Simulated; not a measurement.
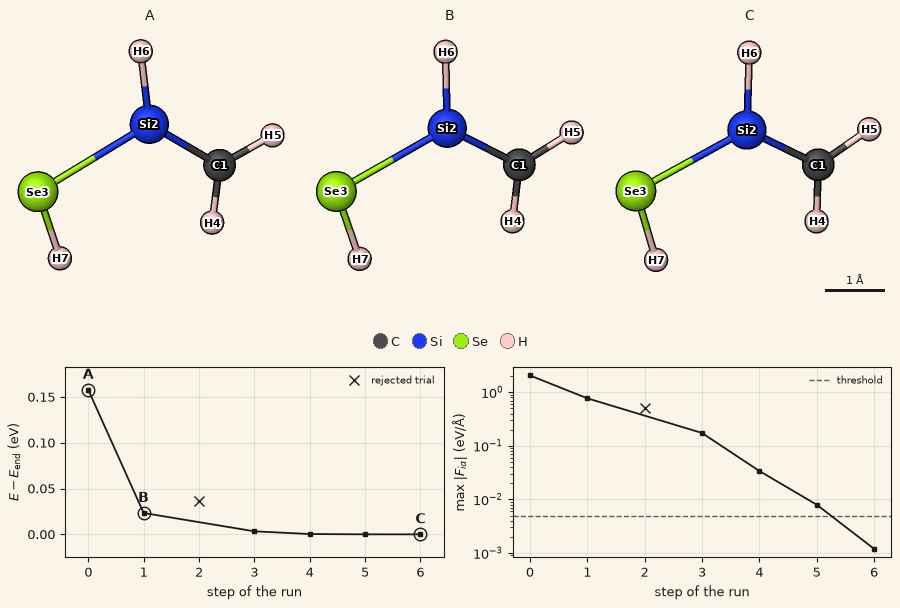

Frames of a relaxation of CH4SeSi, marked on the history of the run. A ball-and-stick model, seen at a tilt.

Level of theory: RKS PBE0-D4/def2-TZVP. (force threshold 0.005 eV/Å; at most 200 steps)

Question: Describe the path.

Answer: The largest move after the best rigid fit is that of H6, 0.18 Å. By element the largest moves are H 0.18 Å, Si 0.11 Å, Se 0.05 Å, C 0.03 Å. Near-neighbour distances that change, for instance: C1–Si2 1.753 → 1.695 Å, Si2–Se3 2.291 → 2.249 Å, Se3–H7 1.432 → 1.469 Å, Si2–H6 1.452 → 1.477 Å. Bond angles that change, for instance: C1–Si2–H6 135.7° → 123.9°, C1–Si2–Se3 120.4° → 126.9°, Se3–Si2–H6 103.9° → 109.2°. After 5 accepted moves (6 points after the start) the energy has fallen by 0.158 eV. Largest force component: 2.1 eV/Å at the start, 0.0012 eV/Å at the end. The line search rejected the trial step at point 2 of the run, counted from 0. From step 0 to 1: H6 moves most (0.10 Å), energy −0.134 eV. From step 1 to 6: H5 moves most (0.08 Å), energy −0.023 eV.

| step | E − E(0), eV | largest force component, eV/Å | note |
| --- | --- | --- | --- |
| 0 | 0.0000 | 2.0576 |  |
| 1 | -0.1344 | 0.7703 |  |
| 2 | -0.1212 | 0.5105 | rejected |
| 3 | -0.1544 | 0.1737 |  |
| 4 | -0.1574 | 0.0340 |  |
| 5 | -0.1577 | 0.0080 |  |
| 6 | -0.1578 | 0.0012 |  |

Cost: the PBE0-D4/def2-TZVP relaxation behind this (7 atoms in its input) took 23 s of wall time on 2 threads of Arm Neoverse V2. Launch command: `dft run in.yaml --threads 2 --pin off --events-out ev --progress --plain --max-ram 4352MiB`. The host was shared, so the time is rough. The program was a development build.
